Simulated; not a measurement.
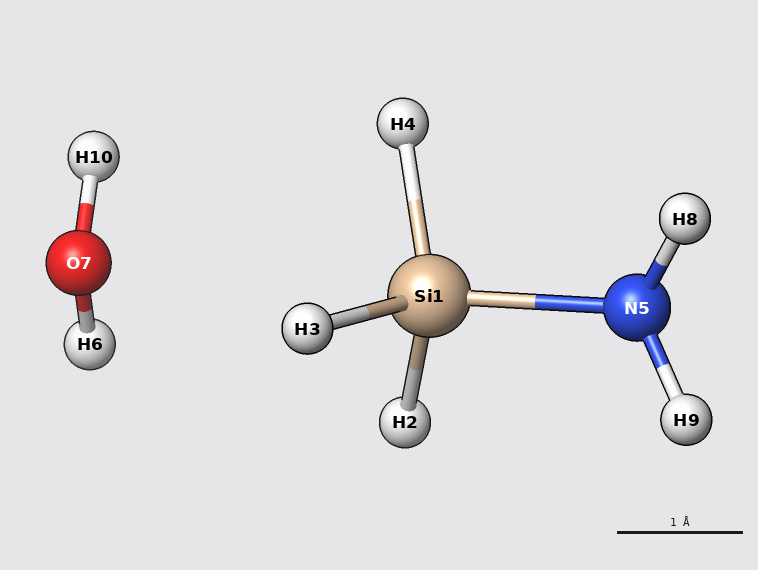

Atoms carry their numbers in the input. The geometry was computed by an optimisation with PBE0-D4/def2-TZVP.

Q: How are the neighbours of atom 1 arranged?

A: Si1 has 4 neighbours (H2 at 1.49, H3 at 1.49, H4 at 1.49, N5 at 1.73 Å); the arrangement is tetrahedral.

Q: How are the neighbours of atom 7 arranged?

A: O7 has 2 neighbours (H6 at 0.96, H10 at 0.96 Å); the arrangement is bent.

Run time: the PBE0-D4/def2-TZVP run behind this (10 atoms in its input) took 76 s (wall time) on 2 threads of Arm Neoverse V2. The host was shared with other jobs. The program was a development build.
